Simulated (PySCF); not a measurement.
## NMR shielding calculation, with input and output: C$_{13}$H$_{16}$O$_{2}$

C$_{13}$H$_{16}$O$_{2}$, SMILES O=C(OC1CCCCC1)c1ccccc1, computed with GIAO KT2/6-31G* NMR shielding, non-relativistic, gas phase (PySCF 2.14.0).

The geometry comes from this level: GFN2-xTB. Figures and captions count atoms from 1; the log counts them from 0 in places.

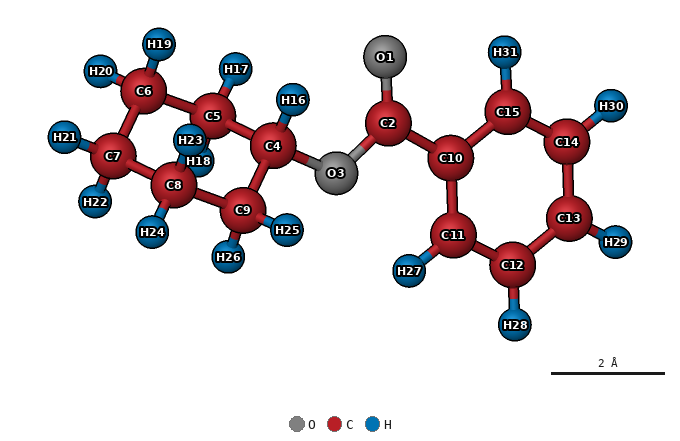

The structure as given in the input (ball-and-stick view, seen at a tilt; atoms are numbered from 1 in the order of the input).

Input file
```
{"job": {"xc": "KT2", "basis": "6-31G*", "kind": "nmr", "pop": true}, "charge": 0, "multiplicity": 1}
O      0.673682     1.909071    -0.758213
C      1.037123     0.890365    -0.219100
O      0.202971    -0.004929     0.318497
C     -1.201113     0.271074     0.232010
C     -1.753150    -0.210647    -1.109136
C     -3.261885     0.005244    -1.165709
C     -3.950700    -0.712931    -0.009302
C     -3.395808    -0.223921     1.325127
C     -1.887497    -0.444033     1.390524
C      2.461177     0.496057    -0.073371
C      2.840248    -0.669109     0.587341
C      4.179960    -0.993335     0.693967
C      5.144622    -0.162885     0.145187
C      4.770858     0.998271    -0.512756
C      3.433710     1.328358    -0.621999
H     -1.340987     1.357145     0.313065
H     -1.260500     0.334679    -1.916192
H     -1.521538    -1.272538    -1.221377
H     -3.474865     1.074731    -1.107624
H     -3.647226    -0.362965    -2.118146
H     -5.027053    -0.536120    -0.050503
H     -3.783587    -1.788583    -0.098745
H     -3.611650     0.840750     1.438925
H     -3.878037    -0.753940     2.148480
H     -1.486947    -0.073651     2.335897
H     -1.662374    -1.510264     1.322993
H      2.082932    -1.309220     1.011974
H      4.475458    -1.897040     1.206531
H      6.189887    -0.421556     0.231109
H      5.523470     1.644219    -0.939863
H      3.116796     2.227191    -1.129010
```

The first line tells a small driver script what to run in PySCF; the rest is the geometry in Å.

Run on 1 CPU thread, shared host.

Run as:
```bash
OMP_NUM_THREADS=1 python <driver script> task.json out
```

The program's output
```
coarse grid: 26216 points
cycle   1  E = -666.6923888205  dE =  2.207e+00  |g| = 1.135e+00  |ddm| = 5.440e+00
cycle   2  E = -665.8293541242  dE =  8.630e-01  |g| = 2.275e+00  |ddm| = 3.668e+00
cycle   3  E = -666.8848598055  dE = -1.056e+00  |g| = 6.489e-01  |ddm| = 2.941e+00
cycle   4  E = -666.9748317439  dE = -8.997e-02  |g| = 1.637e-01  |ddm| = 7.639e-01
cycle   5  E = -666.9787805167  dE = -3.949e-03  |g| = 8.133e-02  |ddm| = 2.092e-01
cycle   6  E = -666.9802457316  dE = -1.465e-03  |g| = 2.159e-02  |ddm| = 1.029e-01
cycle   7  E = -666.9803503994  dE = -1.047e-04  |g| = 9.489e-03  |ddm| = 3.372e-02
cycle   8  E = -666.9803757232  dE = -2.532e-05  |g| = 2.515e-03  |ddm| = 1.276e-02
cycle   9  E = -666.9803774015  dE = -1.678e-06  |g| = 6.966e-04  |ddm| = 4.009e-03
final grid: 254072 points
cycle  10  E = -666.7099989590  dE = -3.113e-04  |g| = 1.364e-02  |ddm| = 9.464e-02
cycle  11  E = -666.7099490892  dE =  4.987e-05  |g| = 1.951e-02  |ddm| = 3.748e-02
cycle  12  E = -666.7100409315  dE = -9.184e-05  |g| = 5.344e-03  |ddm| = 2.449e-02
cycle  13  E = -666.7100468538  dE = -5.922e-06  |g| = 1.273e-03  |ddm| = 5.902e-03
cycle  14  E = -666.7100471969  dE = -3.431e-07  |g| = 2.779e-04  |ddm| = 1.380e-03
cycle  15  E = -666.7100472130  dE = -1.616e-08  |g| = 1.152e-04  |ddm| = 4.551e-04
cycle  16  E = -666.7100472163  dE = -3.299e-09  |g| = 3.971e-05  |ddm| = 1.618e-04
cycle  17  E = -666.7100472168  dE = -4.104e-10  |g| = 1.159e-05  |ddm| = 5.044e-05
```

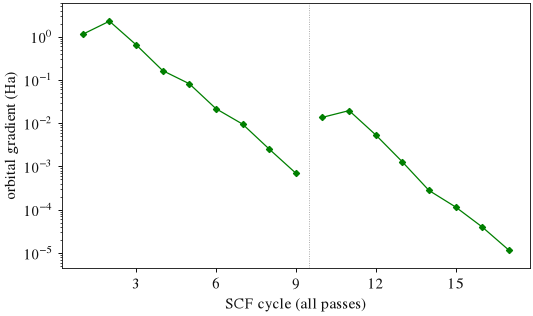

Convergence of the self-consistent field: orbital gradient against the SCF cycle. The dotted line marks the change from a coarse to the final integration grid. The first 9 cycles use a coarse grid, the final grid takes over at cycle 10, and the field converges after 17 cycles in all.

```
converged SCF energy = -666.7100472168

GIAO shielding tensors (ppm)
atom      isotropic    diamagn.    paramagn.     s11        s22        s33       span
  0 O       -4.958     404.352    -409.309   -223.516   -127.117    335.760    559.276
  1 C       47.713     253.717    -206.004    -26.344     82.812     86.671    113.015
  2 O      129.490     405.032    -275.541     -3.222    182.258    209.435    212.657
  3 C      123.085     241.793    -118.708     91.231    121.100    156.923     65.691
  4 C      160.246     251.327     -91.081    149.118    162.684    168.935     19.817
  5 C      167.189     244.911     -77.722    161.601    164.801    175.166     13.565
  6 C      166.409     244.364     -77.955    162.796    165.955    170.474      7.678
  7 C      166.901     244.612     -77.711    161.991    164.420    174.292     12.301
  8 C      161.036     250.729     -89.693    154.546    160.492    168.070     13.524
  9 C       79.578     253.614    -174.036      3.547     65.780    169.407    165.860
 10 C       81.288     267.251    -185.962     -1.968     61.074    184.759    186.728
 11 C       82.575     255.981    -173.406     -4.342     70.093    181.974    186.316
 12 C       79.151     251.749    -172.598     -9.941     64.145    183.250    193.191
 13 C       82.285     253.627    -171.342     -4.129     68.926    182.058    186.187
 14 C       79.441     260.494    -181.052     -8.814     60.740    186.398    195.212
 15 H       27.014      33.915      -6.901     23.343     27.446     30.253      6.910
 16 H       29.831      33.802      -3.970     24.686     30.637     34.171      9.486
 17 H       30.935      34.548      -3.613     27.461     30.790     34.553      7.092
 18 H       30.627      30.664      -0.037     26.688     29.405     35.788      9.101
 19 H       30.371      29.443       0.928     25.365     28.716     37.032     11.668
 20 H       30.524      27.919       2.605     26.090     28.424     37.059     10.970
 21 H       30.951      29.622       1.329     27.846     28.788     36.218      8.372
 22 H       30.644      30.234       0.410     27.221     28.900     35.810      8.590
 23 H       30.276      28.872       1.404     25.320     28.554     36.953     11.633
 24 H       30.226      33.041      -2.815     25.751     29.638     35.288      9.536
 25 H       30.558      34.164      -3.606     26.799     30.096     34.780      7.981
 26 H       24.539      39.314     -14.775     19.196     24.056     30.364     11.168
 27 H       25.214      28.593      -3.379     21.319     26.006     28.318      6.999
 28 H       25.119      22.050       3.069     21.683     26.040     27.634      5.952
 29 H       25.124      24.195       0.929     21.301     26.242     27.829      6.529
 30 H       24.343      33.413      -9.070     19.772     24.144     29.113      9.340
```

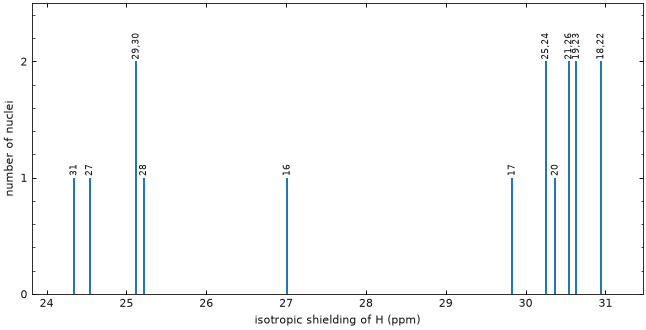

Isotropic shieldings of the hydrogen nuclei in this fixed geometry, labelled by atom number; shielding grows to the right, so chemical shift grows to the left. The least shielded is H31 (24.3 ppm), the most shielded H22 (31.0 ppm).

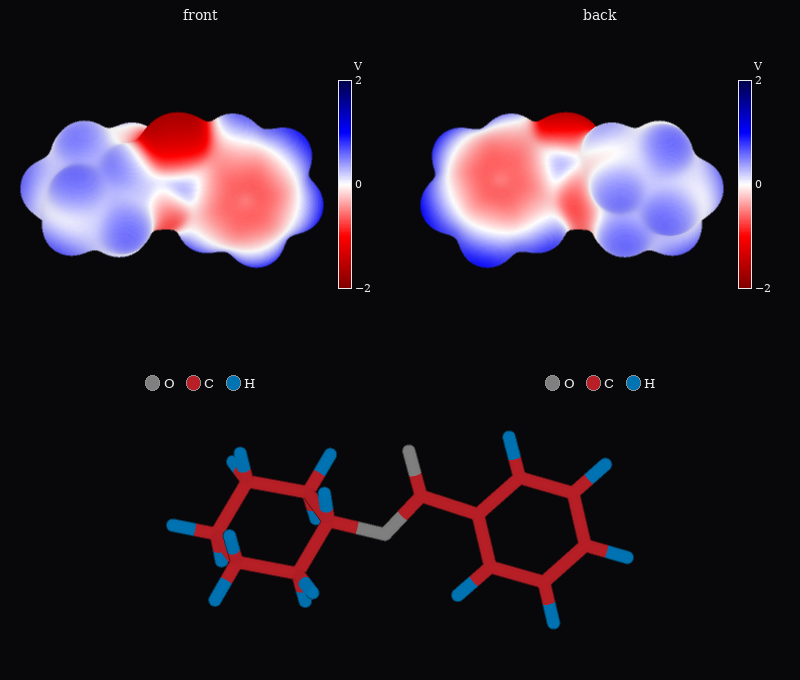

The electrostatic potential painted on the density surface at 0.002 e/bohr³, seen face on and from behind; the colour scale runs from red (negative) to blue (positive). The bare structure is drawn below in the same view. A positive charge is drawn to the negative regions and a negative charge to the positive ones. Its dipole moment is 1.85 D.

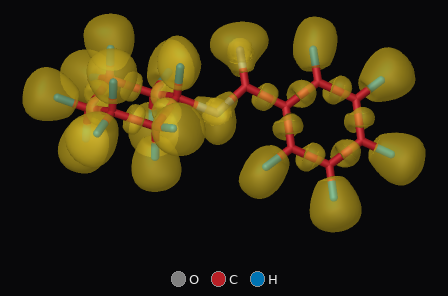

Isosurface of the ELF at 0.75 (yellow), seen at a tilt. Core shells and regions of very low density are left out. Values along some short contacts: C–O (1.21 Å): the ELF peaks at about 0.85 between the atoms; a double or triple bond. C–C (1.38 Å): the ELF peaks at about 0.95 between the atoms, which marks a covalent bond.

Summary

- outcome: converged
- total energy: −666.710047 hartree
- HOMO: −6.06 eV
- LUMO: −1.74 eV
- dipole moment: 1.85 D
- isotropic shielding, O: −5.0 to 129.5 ppm
- isotropic shielding, C: 47.7 to 167.2 ppm
- isotropic shielding, H: 24.3 to 31.0 ppm
- wall time: 1.9 min
- peak memory: 0.98 GiB

Hardware used: one thread of Arm Neoverse V2. The machine was shared with other jobs.
